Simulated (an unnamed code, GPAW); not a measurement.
# Ballistic transport through a Rh chain with one Zn atom in line, from relaxation to T(E)

How well does a Rh chain with one Zn atom in line conduct once its atoms have relaxed, and how much do cheaper levels lose?

Method: unnamed-code plane waves; relaxation of the junction with the lead ends held; PAW set soft_1, in the first sound run; inputs show where later runs differ, in GPAW 26.7.0 and the unnamed code.

### Step 1. Set-up

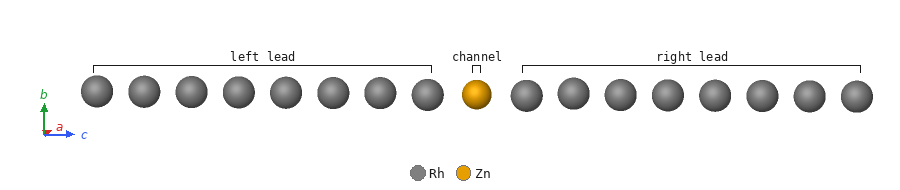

The cell as given, from the side, with the c axis across the page (rhodium grey, zinc orange).

The cell holds 17 atoms: 16 Rh and 1 Zn. Its edges and angles: a = 9.000 Å, b = 9.000 Å, c = 39.287 Å, α = 90.0°, β = 90.0°, γ = 90.0°. Regions: left lead, 8 atoms (8 Rh); channel, 1 atom (1 Zn); right lead, 8 atoms (8 Rh). Vacuum lies along a and b. The structure is stacked along c, and the current runs across the ab planes.

### Step 2. Relaxing the atoms

Transmission follows bond lengths closely, so the atoms between the held lead ends are relaxed first, from a slightly shaken start that lets symmetry break.

The input, input.yaml:

```yaml
crystal:
  lattice:
    - [9.0, 0.0, 0.0]
    - [0.0, 9.0, 0.0]
    - [0.0, 0.0, 39.2866]
  atoms:
    - { symbol: Rh, position: [0.5, 0.5, 0.0292720673] }
    - { symbol: Rh, position: [0.5, 0.5, 0.087816202] }
    - { symbol: Rh, position: [0.5, 0.5, 0.1463603366] }
    - { symbol: Rh, position: [0.5, 0.5, 0.2049044712] }
    - { symbol: Rh, position: [0.5, 0.5, 0.2634486059] }
    - { symbol: Rh, position: [0.5, 0.5, 0.3219927405] }
    - { symbol: Rh, position: [0.5036708748, 0.5011281043, 0.3801245426] }
    - { symbol: Rh, position: [0.4957991938, 0.4936845958, 0.4390952424] }
    - { symbol: Zn, position: [0.4972981097, 0.4970928135, 0.4998304998] }
    - { symbol: Rh, position: [0.4998271799, 0.4924107239, 0.5616254498] }
    - { symbol: Rh, position: [0.493243848, 0.506198747, 0.6199140939] }
    - { symbol: Rh, position: [0.5, 0.5, 0.6780072595] }
    - { symbol: Rh, position: [0.5, 0.5, 0.7365513941] }
    - { symbol: Rh, position: [0.5, 0.5, 0.7950955288] }
    - { symbol: Rh, position: [0.5, 0.5, 0.8536396634] }
    - { symbol: Rh, position: [0.5, 0.5, 0.912183798] }
    - { symbol: Rh, position: [0.5, 0.5, 0.9707279327] }
kpoints:
  mp_grid: { grid: [1, 1, 2] }
hamiltonian:
  xc: pbe
  pseudopotentials: { kind: paw, paw: { folder: soft_1 } }
scf:
  occupations: { method: fermi_dirac, width: 0.1 }
relax:
  f_tol: 0.03
  max_steps: 80
  constraints: [{ sites: [0, 1, 2, 3, 4, 5, 11, 12, 13, 14, 15, 16] }]
```

Started as:

```
$ dft run input.yaml --threads 4 --pin off --max-ram 8192MiB --backend cpu --events-out ev --progress --plain --runs-dir out
```

Numbers of over 12 decimals in the logs are rounded to 6 here.

The program printed:

```text
Engine: dft, aarch64-unknown-linux-gnu
Pseudopotentials: kind: paw
Pseudopotential: Rh, paw, valence charge 17, recommended cutoff 420 eV (normal), soft_1/Rh.paw
Pseudopotential: Zn, paw, valence charge 12, recommended cutoff 420 eV (normal), soft_1/Zn.paw
Functional definition: PBE
  parameter kappa = 0.804
  parameter beta = 0.066725
  exchange = pbe_x(kappa = kappa, mu = beta*pi^2/3)
  correlation = pbe_c(beta = beta)
Crystal: 17 atoms, lattice volume = 3182.215 Å³
Basis set: ecut = 420 eV, 62119 PW (Γ), exchange–correlation on 128×128×540 points (8 copies of the dense FFT grid, shifted against one another)
Bands: 171, of which v1, the nominal top of the filled ones, is band 142 counted from 1 (141 counted from 0)
Symmetry: 1 space group operations
Space group: P1 (ITA 1), of the structure as read, at distance tolerance 1.5e-4 Å
k-points: 2
Non-local potential: Rh, projectors of the file, l = 0: 3, l = 1: 2, l = 2: 2, l = 3: 1
Non-local potential: Zn, projectors of the file, l = 0: 2, l = 1: 2, l = 2: 3, l = 3: 1
PAW form: soft (Blöchl's): semilocal exchange-correlation on the pseudo side does not see the compensation charge
PAW one-centre angular grid: Rh, 590 points (default); XC on 64 Gauss nodes
PAW one-centre angular grid: Zn, 590 points (default); XC on 64 Gauss nodes
Initial density: superposition of atomic densities (neutral atoms: chi_scale 0, normalization atom)
Initial wavefunctions: pseudopotential atomic-orbital guess
Functional: x = pbe(κ = 0.804, μ = 0.219515), c = pbe(β = 0.066725)
iter 1 solved again at ethr=2.81e-3 eV; its pass at ethr=3.10e-3 eV (dr2=7.98e0 eV) is discarded
SCF iter   1: F=—  HF=-105715.715277 eV  |F-HF|=—  |Δ(HF+E_count)|=         —  Δρ=2.43e-2  dr2=7.90e0  ethr=2.81e-3  ⟨swp⟩=1.0  Hψ=1609  notcnv=0
preconditioner: auto → LDOS  [metal: Δε(μ)=0.161 eV  Ē_g=3.573 eV  σ=0.100 eV  W_gap=0.36  n_scr=330 (ndim 8)  ℏωp=8.2 eV  f_vac=0.750  D(μ)=26.99/eV (n_scr^D=102)  β→1.0]
SCF iter   2: F=—  HF=-105714.755440 eV  |F-HF|=—  |Δ(HF+E_count)|=   9.60e-1  Δρ=2.21e-2  dr2=1.50e1  ethr=2.78e-3  ⟨swp⟩=4.0  Hψ=918  notcnv=0  defer=1
SCF iter   3: F=—  HF=-105713.167629 eV  |F-HF|=—  |Δ(HF+E_count)|=    1.59e0  Δρ=4.11e-3  dr2=1.42e0  ethr=2.78e-3  ⟨swp⟩=3.0  Hψ=697  notcnv=0  defer=7
SCF iter   4: F=—  HF=-105713.129693 eV  |F-HF|=—  |Δ(HF+E_count)|=   3.79e-2  Δρ=2.28e-3  dr2=2.76e-1  ethr=4.98e-4  ⟨swp⟩=1.5  Hψ=396  notcnv=0  defer=7
SCF iter   5: F=—  HF=-105713.115088 eV  |F-HF|=—  |Δ(HF+E_count)|=   1.46e-2  Δρ=4.34e-4  dr2=9.85e-3  ethr=9.72e-5  ⟨swp⟩=2.0  Hψ=345  notcnv=0  defer=7
SCF iter   6: F=—  HF=-105713.116741 eV  |F-HF|=—  |Δ(HF+E_count)|=   1.65e-3  Δρ=3.05e-4  dr2=4.56e-3  ethr=3.47e-6  ⟨swp⟩=2.0  Hψ=535  notcnv=0  defer=7
SCF iter   7: F=—  HF=-105713.116742 eV  |F-HF|=—  |Δ(HF+E_count)|=   1.59e-6  Δρ=2.13e-4  dr2=3.67e-3  ethr=1.61e-6  ⟨swp⟩=2.0  Hψ=364  notcnv=0  defer=7
SCF iter   8: F=—  HF=-105713.116687 eV  |F-HF|=—  |Δ(HF+E_count)|=   5.54e-5  Δρ=8.61e-5  dr2=7.82e-4  ethr=1.29e-6  ⟨swp⟩=2.0  Hψ=345  notcnv=0  defer=7
SCF iter   9: F=—  HF=-105713.116683 eV  |F-HF|=—  |Δ(HF+E_count)|=   4.24e-6  Δρ=3.08e-5  dr2=8.77e-5  ethr=2.75e-7  ⟨swp⟩=1.0  Hψ=335  notcnv=0  defer=7
SCF iter  10: F=-105713.116673 eV  HF=-105713.116685 eV  |F-HF|=1.25e-5  |Δ(HF+E_count)|=   2.35e-6  Δρ=1.44e-5  dr2=1.42e-5  ethr=7.92e-9  ⟨swp⟩=4.0  Hψ=1012  notcnv=0
SCF 1 converged in 10 iterations: F = -105713.116673 eV  dr2 = 1.42e-5
  greatest PAW one-centre occupation: 1.000 electrons in one spin orbital (limit 2), on the Rh atom at site 10 (counted from 0), in its partial waves of l = 0
relax step   1: F+E_penalty+E_count = -105713.11667266 eV  Δ(F+E_penalty+E_count) = +0.000e0 eV  max|allowed force component| = 1.496e0 eV/Å  Δτ_max = 0.0000 Å  (10 SCF iters, dr2 threshold 2.25e-5 eV, accepted)
Initial density: handed on by an earlier stage of this run
Initial wavefunctions: those handed on with the density
iter 1 solved again at ethr=1.00e-3 eV; its pass at ethr=3.10e-3 eV (dr2=2.85e0 eV) is discarded
SCF iter   1: F=—  HF=-105713.386825 eV  |F-HF|=—  |Δ(HF+E_count)|=         —  Δρ=4.60e-3  dr2=2.46e0  ethr=1.00e-3  ⟨swp⟩=1.0  Hψ=1108  notcnv=0  defer=7
preconditioner: auto → LDOS  [metal: Δε(μ)=0.101 eV  Ē_g=3.558 eV  σ=0.100 eV  W_gap=0.24  n_scr=330 (ndim 8)  ℏωp=8.2 eV  f_vac=0.769  D(μ)=46.16/eV (n_scr^D=248)  β→1.0]
SCF iter   2: F=—  HF=-105713.379094 eV  |F-HF|=—  |Δ(HF+E_count)|=   7.73e-3  Δρ=3.81e-3  dr2=6.97e-1  ethr=8.65e-4  ⟨swp⟩=2.5  Hψ=347  notcnv=0  defer=7
SCF iter   3: F=—  HF=-105713.325635 eV  |F-HF|=—  |Δ(HF+E_count)|=   5.35e-2  Δρ=7.55e-4  dr2=6.33e-2  ethr=2.46e-4  ⟨swp⟩=2.0  Hψ=592  notcnv=0  defer=7
SCF iter   4: F=—  HF=-105713.325207 eV  |F-HF|=—  |Δ(HF+E_count)|=   4.29e-4  Δρ=2.55e-4  dr2=5.06e-3  ethr=2.23e-5  ⟨swp⟩=2.0  Hψ=404  notcnv=0  defer=7
SCF iter   5: F=—  HF=-105713.324982 eV  |F-HF|=—  |Δ(HF+E_count)|=   2.24e-4  Δρ=1.20e-4  dr2=1.02e-3  ethr=1.78e-6  ⟨swp⟩=2.0  Hψ=377  notcnv=0  defer=7
SCF iter   6: F=—  HF=-105713.325026 eV  |F-HF|=—  |Δ(HF+E_count)|=   4.33e-5  Δρ=7.45e-5  dr2=4.18e-4  ethr=3.61e-7  ⟨swp⟩=2.0  Hψ=345  notcnv=0  defer=7
SCF iter   7: F=-105713.324992 eV  HF=-105713.325038 eV  |F-HF|=4.60e-5  |Δ(HF+E_count)|=   1.21e-5  Δρ=2.97e-5  dr2=5.58e-5  ethr=3.52e-8  ⟨swp⟩=3.0  Hψ=1100  notcnv=0
SCF 2 converged in 7 iterations: F = -105713.324992 eV  dr2 = 5.58e-5
relax step   2: F+E_penalty+E_count = -105713.32499164 eV  Δ(F+E_penalty+E_count) = -2.083e-1 eV  max|allowed force component| = 7.170e-1 eV/Å  Δτ_max = 0.1019 Å  (7 SCF iters, dr2 threshold 1.00e-4 eV, accepted)
iter 1 solved again at ethr=4.66e-4 eV; its pass at ethr=3.10e-3 eV (dr2=1.32e0 eV) is discarded
SCF iter   1: F=—  HF=-105713.442673 eV  |F-HF|=—  |Δ(HF+E_count)|=         —  Δρ=3.68e-3  dr2=1.28e0  ethr=4.66e-4  ⟨swp⟩=1.0  Hψ=1406  notcnv=0  defer=4
preconditioner: auto → LDOS  [metal: Δε(μ)=0.101 eV  Ē_g=3.578 eV  σ=0.100 eV  W_gap=0.24  n_scr=330 (ndim 8)  ℏωp=8.2 eV  f_vac=0.769  D(μ)=45.39/eV (n_scr^D=232)  β→1.0]
SCF iter   2: F=—  HF=-105713.441900 eV  |F-HF|=—  |Δ(HF+E_count)|=   7.72e-4  Δρ=3.25e-3  dr2=4.35e-1  ethr=4.50e-4  ⟨swp⟩=2.0  Hψ=542  notcnv=0  defer=4
SCF iter   3: F=—  HF=-105713.398861 eV  |F-HF|=—  |Δ(HF+E_count)|=   4.30e-2  Δρ=6.54e-4  dr2=3.97e-2  ethr=1.53e-4  ⟨swp⟩=2.0  Hψ=539  notcnv=0  defer=4
SCF iter   4: F=—  HF=-105713.398034 eV  |F-HF|=—  |Δ(HF+E_count)|=   8.28e-4  Δρ=1.74e-4  dr2=2.06e-3  ethr=1.40e-5  ⟨swp⟩=2.0  Hψ=345  notcnv=0  defer=4
SCF iter   5: F=—  HF=-105713.399042 eV  |F-HF|=—  |Δ(HF+E_count)|=   1.01e-3  Δρ=9.08e-5  dr2=4.76e-4  ethr=7.27e-7  ⟨swp⟩=2.0  Hψ=441  notcnv=0  defer=5
SCF iter   6: F=—  HF=-105713.399069 eV  |F-HF|=—  |Δ(HF+E_count)|=   2.77e-5  Δρ=5.65e-5  dr2=1.76e-4  ethr=1.68e-7  ⟨swp⟩=2.0  Hψ=377  notcnv=0  defer=5
SCF iter   7: F=—  HF=-105713.399072 eV  |F-HF|=—  |Δ(HF+E_count)|=   2.89e-6  Δρ=2.34e-5  dr2=3.46e-5  ethr=6.19e-8  ⟨swp⟩=2.0  Hψ=382  notcnv=0  defer=5
SCF iter   8: F=-105713.399067 eV  HF=-105713.399073 eV  |F-HF|=5.29e-6  |Δ(HF+E_count)|=   3.93e-7  Δρ=1.07e-5  dr2=6.64e-6  ethr=1.13e-8  ⟨swp⟩=4.0  Hψ=909  notcnv=0
SCF 3 converged in 8 iterations: F = -105713.399067 eV  dr2 = 6.64e-6
relax step   3: F+E_penalty+E_count = -105713.39906747 eV  Δ(F+E_penalty+E_count) = -7.408e-2 eV  max|allowed force component| = 1.014e-1 eV/Å  Δτ_max = 0.1857 Å  (8 SCF iters, dr2 threshold 3.21e-5 eV, accepted)
[...]
relax step   4: F+E_penalty+E_count = -105713.43433312 eV  Δ(F+E_penalty+E_count) = -3.527e-2 eV  max|allowed force component| = 6.642e-2 eV/Å  Δτ_max = 0.2000 Å  (11 SCF iters, accepted)
[...]
relax step   5: F+E_penalty+E_count = -105713.44476386 eV  Δ(F+E_penalty+E_count) = -1.043e-2 eV  max|allowed force component| = 4.168e-2 eV/Å  Δτ_max = 0.2000 Å  (11 SCF iters, accepted)
[...]
relax step   6: F+E_penalty+E_count = -105713.44846432 eV  Δ(F+E_penalty+E_count) = -3.700e-3 eV  max|allowed force component| = 2.534e-2 eV/Å  Δτ_max = 0.0648 Å  (11 SCF iters, accepted)
SCF iter   1: F=—  HF=-105713.454512 eV  |F-HF|=—  |Δ(HF+E_count)|=         —  Δρ=1.30e-3  dr2=4.70e-2  ethr=9.83e-5  ⟨swp⟩=4.0  Hψ=818  notcnv=0  defer=7
preconditioner: auto → LDOS  [metal: Δε(μ)=0.059 eV  Ē_g=3.545 eV  σ=0.100 eV  W_gap=0.14  n_scr=330 (ndim 8)  ℏωp=8.2 eV  f_vac=0.768  D(μ)=47.59/eV (n_scr^D=264)  β→1.0]
SCF iter   2: F=—  HF=-105713.451814 eV  |F-HF|=—  |Δ(HF+E_count)|=   2.70e-3  Δρ=7.82e-4  dr2=1.55e-2  ethr=1.66e-5  ⟨swp⟩=2.0  Hψ=687  notcnv=0  defer=7
SCF iter   3: F=—  HF=-105713.447590 eV  |F-HF|=—  |Δ(HF+E_count)|=   4.22e-3  Δρ=2.30e-4  dr2=3.03e-3  ethr=5.47e-6  ⟨swp⟩=2.0  Hψ=596  notcnv=0  defer=7
SCF iter   4: F=—  HF=-105713.447404 eV  |F-HF|=—  |Δ(HF+E_count)|=   1.86e-4  Δρ=1.08e-4  dr2=5.95e-4  ethr=1.07e-6  ⟨swp⟩=2.0  Hψ=351  notcnv=0  defer=7
SCF iter   5: F=—  HF=-105713.447353 eV  |F-HF|=—  |Δ(HF+E_count)|=   5.15e-5  Δρ=5.63e-5  dr2=2.04e-4  ethr=2.10e-7  ⟨swp⟩=2.0  Hψ=345  notcnv=0  defer=7
SCF iter   6: F=—  HF=-105713.447332 eV  |F-HF|=—  |Δ(HF+E_count)|=   2.00e-5  Δρ=2.98e-5  dr2=4.82e-5  ethr=7.19e-8  ⟨swp⟩=2.0  Hψ=345  notcnv=0  defer=7
SCF iter   7: F=—  HF=-105713.448390 eV  |F-HF|=—  |Δ(HF+E_count)|=   1.06e-3  Δρ=9.60e-6  dr2=7.78e-6  ethr=1.70e-8  ⟨swp⟩=2.0  Hψ=407  notcnv=0  defer=7
SCF iter   8: F=—  HF=-105713.448390 eV  |F-HF|=—  |Δ(HF+E_count)|=   6.32e-8  Δρ=3.90e-6  dr2=5.85e-7  ethr=2.74e-9  ⟨swp⟩=2.0  Hψ=345  notcnv=0  defer=7
SCF iter   9: F=-105713.448390 eV  HF=-105713.448390 eV  |F-HF|=3.34e-8  |Δ(HF+E_count)|=   2.63e-8  Δρ=1.40e-6  dr2=9.63e-8  ethr=3.52e-11  ⟨swp⟩=3.0  Hψ=1175  notcnv=0
SCF 7 converged in 9 iterations: F = -105713.448390 eV  dr2 = 9.63e-8
relax step   7: F+E_penalty+E_count = -105713.44839036 eV  Δ(F+E_penalty+E_count) = +7.396e-5 eV  max|allowed force component| = 2.705e-2 eV/Å  Δτ_max = 0.0480 Å  (9 SCF iters, accepted)
SCF converged after 9 iterations
Free energy (F): -105713.448390 eV
Harris-Foulkes:  -105713.448390 eV  (|F-HF|=3.34e-8)
Internal energy: -105711.862630 eV  (E = F + TS)
E sigma→0 (E₀):  -105712.655510 eV
Entropy (-TS):   -1.585760 eV (-93.280 meV/atom)
Fermi energy:    -3.192750 eV
--- Per-component energies (eV) ---
  E_band       = -8078.006087
  E_kinetic    = 8716.088786
  E_local      = -97415.338758  (includes V_loc(G=0)·N_el)
  E_nonlocal   = 5678.077306
  E_hartree    = 42016.354790
  E_xc         = -3238.630826
  E_vxc        = -4005.884019  (∫ρ·V_xc dr)
  E_paw        = -59581.392038  (= ΣΔE_a)
  E_vpaw       = -5083.648856  (= ΣTr[D̂ρ^β])
  E_aug_tail   = 0.001210  (compensation charges beyond the density's cutoff)
  E_ewald      = -1887.023101
  E_smearing   = -1.585760  (= −TS)
  E_closure    = 0.000000  (closes the sum)
  Σ components = -105713.448390   (vs F -105713.448390, Δ=0.00e0)
--- Forces (eV/Å), atoms counted from 1 ---
  atom   1  Rh    -0.00041263    -0.00173896     0.08091551
  atom   2  Rh     0.00169157     0.00468213     0.11785348
  atom   3  Rh    -0.00224061    -0.00282336    -0.02510077
  atom   4  Rh    -0.00681024    -0.01387407    -0.41841435
  atom   5  Rh     0.03827745     0.06023285     0.16943186
  atom   6  Rh    -0.03580712    -0.04444816     0.07241387
  atom   7  Rh     0.00351097     0.00182341     0.00606963
  atom   8  Rh    -0.00719387    -0.01119869    -0.02705070
  atom   9  Zn     0.00154940     0.01858347    -0.00502629
  atom  10  Rh     0.00500310    -0.01628583     0.02662300
  atom  11  Rh    -0.00241209     0.00364993     0.00419130
  atom  12  Rh     0.01972029    -0.05089846    -0.07898717
  atom  13  Rh    -0.01817681     0.06721522    -0.16903302
  atom  14  Rh     0.00248157    -0.01459865     0.42145155
  atom  15  Rh     0.00114587    -0.00358444     0.02325299
  atom  16  Rh    -0.00016122     0.00544600    -0.11822089
  atom  17  Rh    -0.00016507    -0.00217882    -0.08037224
  max |Σ_I F_I| component: 3.58e-6 eV/Å
--- Relaxed structure (7 steps of the walk, 7 accepted, 0 SCFs on fresh bases) ---
  F+E_penalty+E_count = -105713.44839036 eV   max|allowed force component| = 2.705e-2 eV/Å
  atoms:
    - { symbol: Rh, position: [0.5, 0.5, 0.0292720673] }
    - { symbol: Rh, position: [0.5, 0.5, 0.087816202] }
    - { symbol: Rh, position: [0.5, 0.5, 0.1463603366] }
    - { symbol: Rh, position: [0.5, 0.5, 0.204904] }
    - { symbol: Rh, position: [0.5, 0.5, 0.263449] }
    - { symbol: Rh, position: [0.5, 0.5, 0.3219927405] }
    - { symbol: Rh, position: [0.506359, 0.514134, 0.378497] }
    - { symbol: Rh, position: [0.459303, 0.462595, 0.433968] }
    - { symbol: Zn, position: [0.501343, 0.508681, 0.499880] }
    - { symbol: Rh, position: [0.525889, 0.453177, 0.565917] }
    - { symbol: Rh, position: [0.498033, 0.515025, 0.621490] }
    - { symbol: Rh, position: [0.5, 0.5, 0.678007] }
    - { symbol: Rh, position: [0.5, 0.5, 0.7365513941] }
    - { symbol: Rh, position: [0.5, 0.5, 0.7950955288] }
    - { symbol: Rh, position: [0.5, 0.5, 0.8536396634] }
    - { symbol: Rh, position: [0.5, 0.5, 0.912184] }
    - { symbol: Rh, position: [0.5, 0.5, 0.970728] }
```

The job ended after 2.7 min (4 threads of Arm Neoverse V1, shared host; peak memory 4.7 GiB; 10 min of CPU time).

Step by step:

```
step  energy less that of the first step (eV)  largest force component (eV/Å)
   1                                   0.0000                          1.4956
   2                                  -0.2083                          0.7170
   3                                  -0.2824                          0.1014
   4                                  -0.3177                          0.0664
   5                                  -0.3281                          0.0417
   6                                  -0.3318                          0.0253
   7                                  -0.3317                          0.0271
```

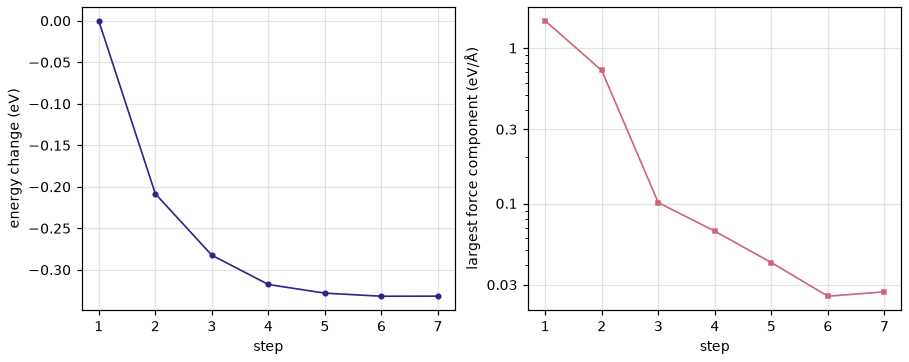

Energy and largest force along the relaxation.

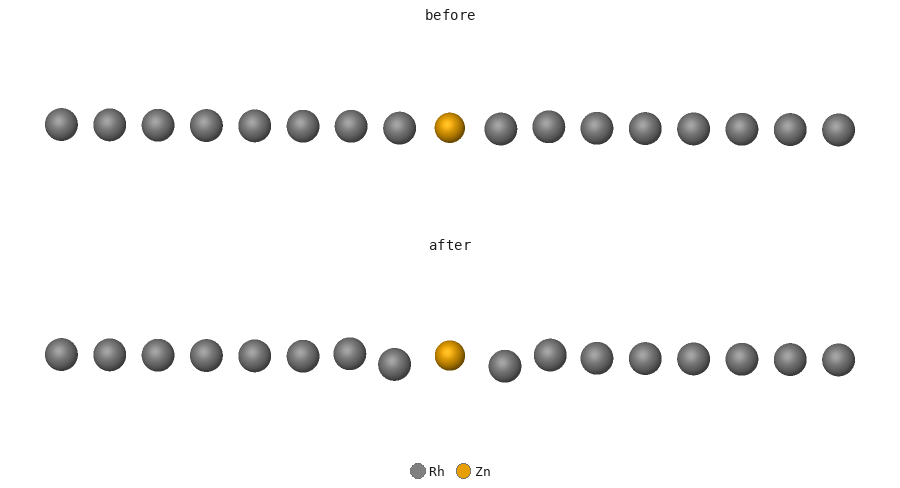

The structure before and after the relaxation, drawn at the same scale.

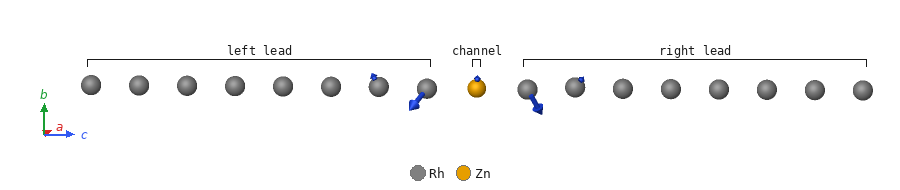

Displacements in the relaxation, exaggerated; the longest in the cell stands for 0.48 Å.

The atoms that moved most (Å):

```
atom      dx      dy      dz  length
 Rh8  -0.328  -0.280  -0.201   0.476
Rh10   0.235  -0.353   0.169   0.456
 Rh7   0.024   0.117  -0.064   0.136
 Zn9   0.036   0.104   0.002   0.110
Rh11   0.043   0.079   0.062   0.110
```

The relaxed structure:

```cif
data_structure
_symmetry_space_group_name_H-M 'P 1'
_symmetry_Int_Tables_number 1
_cell_length_a 9.0000
_cell_length_b 9.0000
_cell_length_c 39.2866
_cell_angle_alpha 90.000
_cell_angle_beta 90.000
_cell_angle_gamma 90.000
_cell_volume 3182.21
loop_
_atom_site_label
_atom_site_type_symbol
_atom_site_fract_x
_atom_site_fract_y
_atom_site_fract_z
_atom_site_occupancy
Rh1 Rh 0.50000 0.50000 0.02927 1
Rh2 Rh 0.50000 0.50000 0.08782 1
Rh3 Rh 0.50000 0.50000 0.14636 1
Rh4 Rh 0.50000 0.50000 0.20490 1
Rh5 Rh 0.50000 0.50000 0.26345 1
Rh6 Rh 0.50000 0.50000 0.32199 1
Rh7 Rh 0.50636 0.51413 0.37850 1
Rh8 Rh 0.45930 0.46259 0.43397 1
Zn9 Zn 0.50134 0.50868 0.49988 1
Rh10 Rh 0.52589 0.45318 0.56592 1
Rh11 Rh 0.49803 0.51503 0.62149 1
Rh12 Rh 0.50000 0.50000 0.67801 1
Rh13 Rh 0.50000 0.50000 0.73655 1
Rh14 Rh 0.50000 0.50000 0.79510 1
Rh15 Rh 0.50000 0.50000 0.85364 1
Rh16 Rh 0.50000 0.50000 0.91218 1
Rh17 Rh 0.50000 0.50000 0.97073 1
```

This step gave:

```yaml
free_energy: -105713.4484 eV
smearing_term_ts: 1.586 eV
symmetry_operations: 1
```

The relaxation lowered the energy of the cell by 0.332 eV.

(Part 1 of 4 ends here.)

[Logs are printed without paths, hosts, clocks, repeated set-up lines and the standing remarks that a program may print on its own settings, such as how far it seeks lower states.]

[Hosts, paths, dates, database ids (printed as entryN), source tags and the programs' standing remarks are cut or masked in the printed files.]
